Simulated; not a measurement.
**Single-point calculation, with input and output: RaF2 (part 1 of 3)**

RaF2 (slab, 9 atoms in the cell), computed with DFT PBE, scalar-relativistic, plane waves, PAW, no spin polarisation.

It belongs to a series of runs on one base structure; here: k mesh: [9, 9, 1]. Figures and captions count atoms from 1; the log counts them from 0 in places.

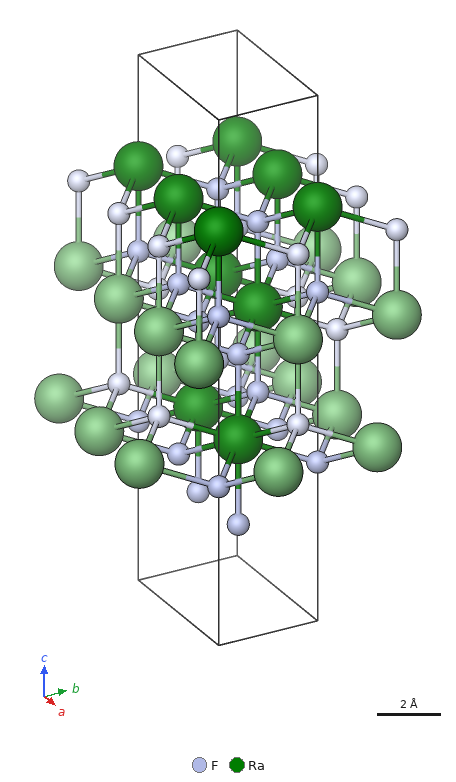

Fig. 1: The structure as given in the input (ball-and-stick view of the 2 × 1 repeat of the cell, with the vacuum cut short, seen slightly off an axis; neighbours outside the cell are drawn fainter). Near neighbours in the crystal (not all of them lie inside the picture): F has 1 Ra at 2.79 Å; F has 3 Ra at 2.79 Å; Ra has 8 F at 2.79 Å; F has 4 Ra at 2.79 Å; Ra has 4 F at 2.79 Å.

### Input file
```yaml
crystal:
  lattice:
    - [4.5556714245, 0.0, 0.0]
    - [-2.2778357122, 3.9453271849, 0.0]
    - [0.0, 0.0, 25.2291478903]
  atoms:
    - { symbol: F, position: [0.6666666667, 0.3333333333, 0.2972752006] }
    - { symbol: F, position: [0.0, 0.0, 0.3709933095] }
    - { symbol: Ra, position: [0.6666666667, 0.3333333333, 0.4078523639] }
    - { symbol: F, position: [0.3333333333, 0.6666666667, 0.4447114183] }
    - { symbol: F, position: [0.6666666667, 0.3333333333, 0.5184295272] }
    - { symbol: Ra, position: [0.3333333333, 0.6666666667, 0.5552885817] }
    - { symbol: F, position: [0.0, 0.0, 0.5921476361] }
    - { symbol: F, position: [0.3333333333, 0.6666666667, 0.665865745] }
    - { symbol: Ra, position: [0.0, 0.0, 0.7027247994] }
basis:
  ecutwfc: 600
  ecutrho_ratio: 5
kpoints:
  mp_grid: { grid: [9, 9, 1] }
hamiltonian:
  xc: pbe
scf:
  occupations: { method: gaussian, width: 0.05 }
output:
  forces: true
  stress: true
  eigenvalues: true
efield:
  axis: 3
  dipole_correction: true
  ramp_width: 0.04
```

Run on 2 threads of Arm Neoverse V2, 24 GiB of memory available, shared host.

Launched with:
```bash
dft run input.yaml --threads 2 --pin off --max-ram 5632MiB --backend cpu --events-out ev --progress --plain --runs-dir out
```

### Log
```
Engine: dft, aarch64-unknown-linux-gnu
Pseudopotentials: kind: paw
Pseudopotential: F, paw, valence charge 7, recommended cutoff 420 eV (normal), F.paw
Pseudopotential: Ra, paw, valence charge 20, recommended cutoff 540 eV (normal), Ra.paw
Functional definition: PBE
  parameter kappa = 0.804
  parameter beta = 0.06672455060314922
  exchange = pbe_x(kappa = kappa, mu = beta*pi^2/3)
  correlation = pbe_c(beta = beta)
Crystal: 9 atoms, lattice volume = 453.459 Å³
Basis set: ecut = 600 eV, 15035 PW (Γ), exchange–correlation on 90×90×480 points (8 copies of the dense FFT grid, shifted against one another)
Bands: 62, of which v1, the nominal top of the filled ones, is band 51 counted from 1 (50 counted from 0)
Symmetry: 6 space group operations
Space group: P3m1 (ITA 156), of the structure as read, at distance tolerance 7.7e-5 Å
k-points: 12 of 81 (time reversal used)
Non-local potential: F, projectors of the file, l = 0: 2, l = 1: 2, l = 2: 1
Non-local potential: Ra, projectors of the file, l = 0: 3, l = 1: 3, l = 2: 3, l = 3: 3
PAW form: soft (Blöchl's): semilocal exchange-correlation on the pseudo side does not see the compensation charge
PAW one-centre angular grid: F, 110 points (default); XC on 64 Gauss nodes
PAW one-centre angular grid: Ra, 590 points (default); XC on 64 Gauss nodes
Initial density: superposition of atomic densities (neutral atoms: chi_scale 0, normalization atom)
Initial wavefunctions: pseudopotential atomic-orbital guess
Functional: x = pbe(κ = 0.804, μ = 0.2195149727645171), c = pbe(β = 0.06672455060314922)
```

The PBE single point behind this (9 atoms in its input) took 1.7 min on 2 threads of Arm Neoverse V2. The machine was shared, and the program was a development build.
